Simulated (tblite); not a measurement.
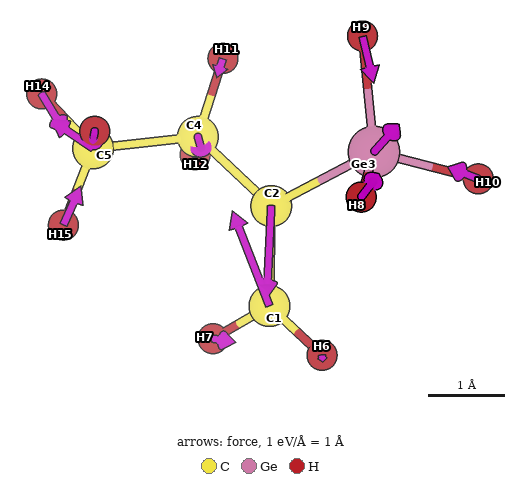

Starting geometry of C₄H₁₀Ge with the computed forces as purple arrows. Style: ball-and-stick. Shown at a tilt.

All numbers below come from tblite, GFN2-xTB geometry optimisation, gas phase. 

**Is this structure relaxed? If not, where do the atoms go?**

It isn't relaxed: the largest force vector, on a C atom, is 1.39 eV/Å. The final displacements have little in common with the starting forces (cosine between the two patterns 0.13). The largest moves after the best rigid fit, 0.99 Å, are those of H atoms. By element the largest moves are H 0.99 Å, C 0.60 Å, Ge 0.39 Å. Among the contacts that change: Ge–H 1.556 → 1.498 Å, C–H 1.122 → 1.093 Å, C–Ge 1.934 → 1.959 Å, C–C 1.348 → 1.325 Å. Among the angles between lasting bonds that change: C–Ge–H 109.3° → 112.9°, H–Ge–H 109.9° → 107.1°, Ge–C–C 120.1° → 117.5°. Among other motions, groups turn about C–C by about 50°, C–Ge by about 40°. Over 142 geometry steps the energy falls by 0.227 eV. The run took 0.93 s on 1 thread of Intel(R) Xeon(R) Processor @ 2.70GHz, with other jobs on the host.
